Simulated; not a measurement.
## Electronic structure of AlClH$_{3}$N···H$_{2}$O in real space

Input

```
crystal:
  periodic: [false, false, false]
  atoms:
    - { symbol: Al, position_ang: [0.0, 0.0, 0.0] }
    - { symbol: O, position_ang: [0.0, 0.0, 2.13] }
    - { symbol: H, position_ang: [-0.9095, -0.2814, 2.4671] }
    - { symbol: H, position_ang: [1.351, 0.0, -0.78] }
    - { symbol: "N", position_ang: [-1.6627, 0.0, -0.96] }
    - { symbol: H, position_ang: [-2.3316, -0.8164, -0.8614] }
    - { symbol: H, position_ang: [-1.9118, 0.8164, -1.5886] }
    - { symbol: Cl, position_ang: [0.1134, 2.3983, 0.7978] }
    - { symbol: H, position_ang: [0.0597, 1.263, 1.9417] }
basis:
  gaussian: { orbitals: "6-31G*" }
hamiltonian:
  xc: pbe
  dispersion: d4
relax:
  f_tol: 0.15
  max_steps: 25
  restrain:
    - { distance: [0, 7], at: 2.23, k: 30.0 }
    - { distance: [8, 1], at: 1.01, k: 30.0 }
    - { distance: [0, 1], at: 2.98, k: 30.0 }
    - { distance: [8, 7], at: 2.57, k: 30.0 }
output:
  orbitals: {}
```

Run with:

```sh
dft run input.yaml --threads 1 --pin off --max-ram 2048MiB --backend cpu --events-out ev --progress --plain --runs-dir out
```

The fields are those of the run's last geometry, not of the input's.

Not at a stationary point (largest force 1.0 eV/Å).

Theory: RKS PBE-D4/6-31G*.

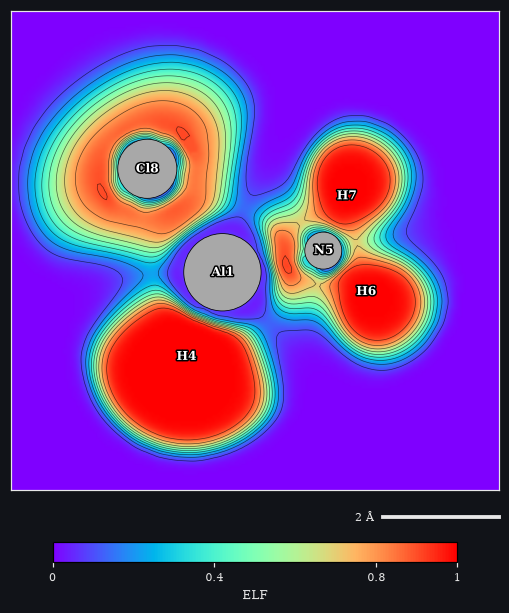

Figure 1. Electron localisation function on the plane of atoms H6, N5 and H7. Grey discs cover the atomic cores.

Read the bonding off the picture.

Answer. The plane passes through Al, H, N and Cl nuclei.
Al–N (1.78 Å): the ELF peaks at about 0.90 in the valence shell of N, 0.7 Å from its nucleus, and is about 0.65 at the midpoint.
Al–Cl (2.21 Å): the ELF peaks at about 0.90 in the valence shell of Cl, 0.9 Å from its nucleus, and is about 0.85 at the midpoint.
N–H (1.02 Å): the ELF climbs to about 1 towards the hydrogen, as it does in any bond to H (an ordinary covalent bond to hydrogen).
Al–H (1.59 Å): the ELF climbs to about 1 towards the hydrogen.
The ELF also peaks beside Cl8, away from the bonds: lone-pair regions.

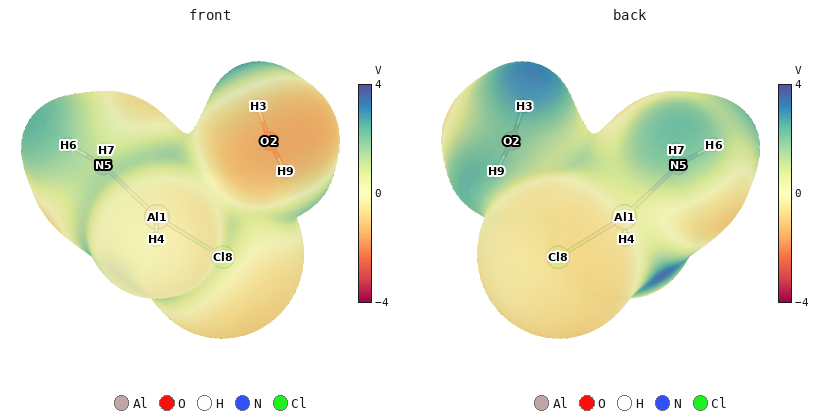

Figure 2. The molecular electrostatic potential painted on the density surface at 0.004 e/bohr³, seen from the front and from behind; red is negative and blue positive.

Describe the electrostatic potential map.

Answer. The most negative region (about −1.6 V, or −37 kcal/mol for a unit charge) lies over O2, the most positive (about +3.3 V, or +76 kcal/mol for a unit charge) over Al1 and H3. O2 is a likely acceptor of a hydrogen bond.

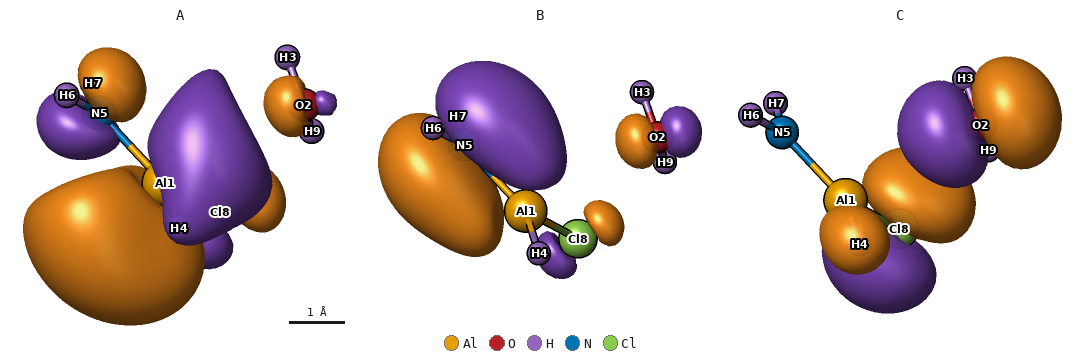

Figure 3. Three frontier orbitals at ±0.08 Å⁻³ᐟ² (orange and purple are the two phases), in no order.

Order the three orbitals by energy and name them.

Answer. C is the HOMO−1 (−7.05 eV). It lies mainly on O2 (about 55 %) and Cl8 (about 35 %); largely a combination of lone pairs on O2 and Cl8. B is the HOMO (−6.01 eV). It lies mainly on N5 (about 70 %); largely a lone pair of N5. A is the LUMO (−0.74 eV). By Hirshfeld shares it lies mainly on Al1 (about 65 %), N5 (about 10 %), Cl8 (about 10 %) and H4 (about 5 %).

What is the HOMO–LUMO gap?

Answer. 5.27 eV between the orbital energies.

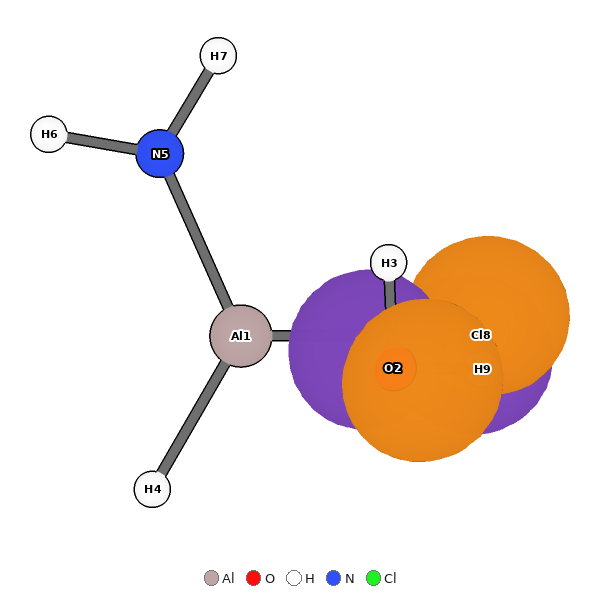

Figure 4. The HOMO−1 at ±0.2 Å⁻³ᐟ² (orange and purple are the two phases), seen at an oblique angle.

Describe this orbital and give its energy.

Answer. By Hirshfeld shares it lies mainly on O2 (about 55 %) and Cl8 (about 35 %); largely a combination of lone pairs on O2 and Cl8. Its energy is −7.05 eV.

The PBE-D4/6-31G* relaxation behind this (9 atoms in its input) took 28 s on one thread of Arm Neoverse V2, with a peak memory of 0.14 GiB. The host was shared with other jobs. The program was a development build.
